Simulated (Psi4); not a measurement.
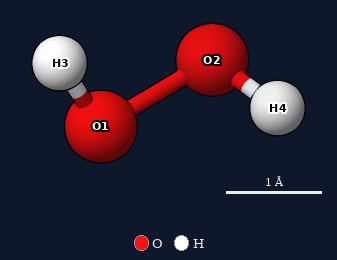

Figure 1. The structure as given in the input (ball-and-stick view, seen at a tilt; atoms are numbered from 1 in the order of the input). Bond lengths as drawn: H–O 0.96 Å and O–O 1.43 Å.

## Run report: H2O2, single-point calculation

System: H2O2.
Method: B3LYP/cc-pVTZ, RKS (Psi4 1.11).

The geometry comes from this level: PBE0-D4/def2-TZVP.

## Output
```
Psi4 1.11 release

   => Loading Basis Set <=

    Name: CC-PVTZ
    Role: ORBITAL
    Keyword: BASIS

         ---------------------------------------------------------
                                   SCF
                              RKS Reference
                        1 Threads,   1525 MiB Core
         ---------------------------------------------------------

  ==> Geometry <==

    Molecular point group: c1
    Full point group: C1

    Geometry (in Angstrom), charge = 0, multiplicity = 1:

       Center              X                  Y                   Z               Mass
    ------------   -----------------  -----------------  -----------------  -----------------
         O           -0.293541768720    -0.646021863298    -0.074072360157    15.994914619570
         O            0.241558231280     0.663478136702     0.102227639843    15.994914619570
         H            0.379658231280    -1.181921863298     0.362727639843     1.007825032230
         H            0.445358231280     0.904878136702    -0.809572360157     1.007825032230

  Running in c1 symmetry.

  Rotational constants: A =     10.20079  B =      0.91052  C =      0.88068 [cm^-1]
  Rotational constants: A = 305812.07922  B =  27296.64642  C =  26402.17796 [MHz]
  Nuclear repulsion =   37.283118773714371

  Charge       = 0
  Multiplicity = 1
  Electrons    = 18
  Nalpha       = 9
  Nbeta        = 9

  ==> Algorithm <==

  SCF Algorithm Type is DF.
  DIIS enabled.
  MOM disabled.
  Fractional occupation disabled.
  Guess Type is SAD.
  Energy threshold   = 1.00e-06
  Density threshold  = 1.00e-06
  Integral threshold = 1.00e-12

  ==> Primary Basis <==

  Basis Set: CC-PVTZ
    Blend: CC-PVTZ
    Number of shells: 32
    Number of basis functions: 88
    Number of Cartesian functions: 100
    Spherical Harmonics?: true
    Max angular momentum: 3

  ==> DFT Potential <==

   => LibXC <=

    Version 7.1.2

   => Composite Functional: B3LYP <=

    B3LYP Hyb-GGA Exchange-Correlation Functional

    Deriv               =              1
    GGA                 =           TRUE
    Meta                =          FALSE

    Exchange Hybrid     =           TRUE
    MP2 Hybrid          =          FALSE

   => Exchange Functionals <=

    0.0800   Slater exchange
    0.7200         Becke 88

   => Exact (HF) Exchange <=

    0.2000               HF

   => Correlation Functionals <=

    0.1900   Vosko, Wilk & Nusair (VWN5_RPA)
    0.8100   Lee, Yang & Parr

   => LibXC Density Thresholds  <==

    XC_HYB_GGA_XC_B3LYP:  1.00E-15

   => Molecular Quadrature <=

    Radial Scheme          =       TREUTLER
    Pruning Scheme         =           NONE
    Nuclear Scheme         =       TREUTLER

    Blocking Scheme        =         OCTREE
    BS radius alpha        =              1
    Pruning alpha          =              1
    Radial Points          =             75
    Spherical Points       =            302
    Total Points           =          87966
    Total Blocks           =            701
    Max Points             =            256
    Max Functions          =             88
    Weights Tolerance      =       1.00E-15

   => Loading Basis Set <=

    Name: (CC-PVTZ AUX)
    Role: JKFIT
    Keyword: DF_BASIS_SCF

  ==> Integral Setup <==

  DFHelper Memory: AOs need 0.015 GiB; user supplied 0.909 GiB.
  SCF_SUBTYPE=INCORE selected. In-core MEM_DF algorithm will be used.
  Using in-core AOs.

  ==> MemDFJK: Density-Fitted J/K Matrices <==

    J tasked:                   Yes
    K tasked:                   Yes
    wK tasked:                   No
    Memory [MiB]:               930
    Algorithm:                 Core
    Schwarz Cutoff:           1E-12
    Mask sparsity (%):       0.0000
    Fitting Condition:        1E-10

   => Auxiliary Basis Set <=

  Basis Set: (CC-PVTZ AUX)
    Blend: CC-PVTZ-JKFIT
    Number of shells: 70
    Number of basis functions: 218
    Number of Cartesian functions: 262
    Spherical Harmonics?: true
    Max angular momentum: 4

  Cached 100.0% of DFT collocation blocks in 0.209 [GiB].

  Minimum eigenvalue in the overlap matrix is 2.9388146360E-03.
  Reciprocal condition number of the overlap matrix is 5.8357791982E-04.
    Using symmetric orthogonalization.

  ==> Pre-Iterations <==

  SCF Guess: Superposition of Atomic Densities via on-the-fly atomic UHF (no occupation information).

   -------------------------
    Irrep   Nso     Nmo
   -------------------------
     A         88      88
   -------------------------
    Total      88      88
   -------------------------

  ==> Iterations <==

                           Total Energy        Delta E     RMS |[F,P]|

   @DF-RKS iter SAD:  -151.16322694342236   -1.51163e+02   0.00000e+00
   @DF-RKS iter   1:  -151.50590115694928   -3.42674e-01   6.26493e-03 DIIS/ADIIS
   @DF-RKS iter   2:  -151.44476457368324    6.11366e-02   7.94603e-03 DIIS/ADIIS/DAMP=30%
   @DF-RKS iter   3:  -150.86430376137633    5.80461e-01   8.49585e-04 DIIS/ADIIS/DAMP=30%
   @DF-RKS iter   4:  -151.50824274093310   -6.43939e-01   1.32192e-03 DIIS/ADIIS/DAMP=30%
   @DF-RKS iter   5:  -151.52108182443314   -1.28391e-02   6.42923e-04 DIIS/ADIIS/DAMP=30%
   @DF-RKS iter   6:  -151.55156199806106   -3.04802e-02   2.32816e-04 DIIS/ADIIS/DAMP=30%
   @DF-RKS iter   7:  -151.59319271802343   -4.16307e-02   1.82571e-04 DIIS/ADIIS/DAMP=30%
   @DF-RKS iter   8:  -151.59900813796506   -5.81542e-03   9.76451e-05 DIIS/DAMP=30%
   @DF-RKS iter   9:  -151.60474471325446   -5.73658e-03   5.79963e-05 DIIS/DAMP=30%
   @DF-RKS iter  10:  -151.60683436548700   -2.08965e-03   2.66868e-05 DIIS/DAMP=30%
   @DF-RKS iter  11:  -151.60908929973982   -2.25493e-03   1.36742e-05 DIIS/DAMP=30%
   @DF-RKS iter  12:  -151.61011998772975   -1.03069e-03   6.17286e-06 DIIS/DAMP=30%
   @DF-RKS iter  13:  -151.61063778189637   -5.17794e-04   1.69413e-06 DIIS/DAMP=30%
   @DF-RKS iter  14:  -151.61113268908244   -4.94907e-04   1.12123e-06 DIIS/DAMP=30%
   @DF-RKS iter  15:  -151.61122903393365   -9.63449e-05   4.33466e-07 DIIS/DAMP=30%
   @DF-RKS iter  16:  -151.61129214071650   -6.31068e-05   1.79085e-07 DIIS/DAMP=30%
   @DF-RKS iter  17:  -151.61132863576796   -3.64951e-05   1.58424e-07 DIIS/DAMP=30%
   @DF-RKS iter  18:  -151.61132823715937    3.98609e-07   5.09706e-08 DIIS/DAMP=30%
  Energy and wave function converged.

  ==> Post-Iterations <==

   Electrons on quadrature grid:
      Ntotal   =   17.9999994465 ; deviation = -5.535e-07

    Orbital Energies [Eh]
    ---------------------

    Doubly Occupied:

       1A    -19.184886     2A    -19.184819     3A     -1.131549
       4A     -0.899290     5A     -0.542874     6A     -0.498497
       7A     -0.429062     8A     -0.323092     9A     -0.283801

    Virtual:

      10A      0.015614    11A      0.028950    12A      0.090357
      13A      0.383604    14A      0.392898    15A      0.485551
      16A      0.490824    17A      0.553531    18A      0.590986
      19A      0.631936    20A      0.652696    21A      0.681908
      22A      0.687310    23A      0.812716    24A      0.820996
      25A      1.059669    26A      1.084395    27A      1.282605
      28A      1.368149    29A      1.425803    30A      1.512051
      31A      1.714986    32A      1.788183    33A      1.803666
      34A      1.878890    35A      1.922953    36A      2.064966
      37A      2.128050    38A      2.214880    39A      2.493781
      40A      2.606789    41A      3.153125    42A      3.201086
      43A      3.268099    44A      3.282754    45A      3.342726
      46A      3.396356    47A      3.421730    48A      3.559273
      49A      3.625636    50A      3.682418    51A      3.687461
      52A      3.733984    53A      3.832836    54A      3.932701
      55A      4.036127    56A      4.082446    57A      4.152848
      58A      4.294986    59A      4.404131    60A      4.468118
      61A      4.782874    62A      4.829702    63A      4.946836
      64A      5.007634    65A      5.135033    66A      5.278283
      67A      5.544984    68A      5.864620    69A      5.869078
      70A      6.134294    71A      6.279058    72A      6.330714
      73A      6.339069    74A      6.368884    75A      6.393145
      76A      6.591565    77A      6.598150    78A      6.610351
      79A      6.692847    80A      6.720338    81A      6.766357
      82A      6.878279    83A      7.070776    84A      7.101579
      85A      7.509563    86A      7.632316    87A     10.494317
      88A     11.072274

    Final Occupation by Irrep:
              A
    DOCC [     9 ]
    NA   [     9 ]
    NB   [     9 ]

  @DF-RKS Final Energy:  -151.61132823715937

   => Energetics <=

    Nuclear Repulsion Energy =             37.2831187737143708
    One-Electron Energy =                -282.4534279623985640
    Two-Electron Energy =                 108.0148606150862207
    DFT Exchange-Correlation Energy =     -14.4558796635613724
    Empirical Dispersion Energy =           0.0000000000000000
    VV10 Nonlocal Energy =                  0.0000000000000000
    Total Energy =                       -151.6113282371593698

Computation Completed

Properties will be evaluated at   0.000000,   0.000000,   0.000000 [a0]

Properties computed using the SCF density matrix

 Multipole Moments:

 ------------------------------------------------------------------------------------
     Multipole            Electronic (a.u.)      Nuclear  (a.u.)        Total (a.u.)
 ------------------------------------------------------------------------------------

 L = 1.  Multiply by 2.5417464519 to convert [e a0] to [Debye]
 Dipole X            :         -0.1808890            0.7731780            0.5922890
 Dipole Y            :          0.0607607           -0.2596362           -0.1988755
 Dipole Z            :          0.0979860           -0.4187680           -0.3207820
 Magnitude           :                                                    0.7023238

 ------------------------------------------------------------------------------------

	total time  =          4 seconds =       0.07 minutes

    Psi4 run time: 0:00:03.74
```

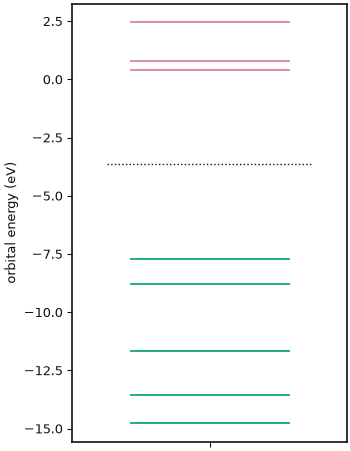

Figure 2. Orbital energies near the frontier; the dotted line parts filled from empty levels, and levels within 0.02 eV of each other stand side by side. Highest filled −7.72 eV, lowest empty 0.42 eV, 8.14 eV apart.

This output came from the following input.

## Input (h2o2.in)
```
memory 1.6 GB

molecule system {
  O     -0.486800    -0.581100     0.030600
  O      0.048300     0.728400     0.206900
  H      0.186400    -1.117000     0.467400
  H      0.252100     0.969800    -0.704900
  symmetry c1
}

set basis cc-pVTZ
set reference rks
set scf_type df
set damping_percentage 30

energy("b3lyp")
```

Launched with:
```bash
psi4 -n 1 h2o2.in h2o2.out
```

## Results in brief

- outcome: converged
- total energy: −151.611328 hartree
- basis functions: 88
- HOMO: −7.72 eV
- LUMO: 0.42 eV
- dipole moment: 1.79 D
- hardware: 1 thread of Intel Xeon (Granite Rapids), 16 GiB of memory available, shared host
- wall time: 4.8 s
- peak memory: 0.43 GiB
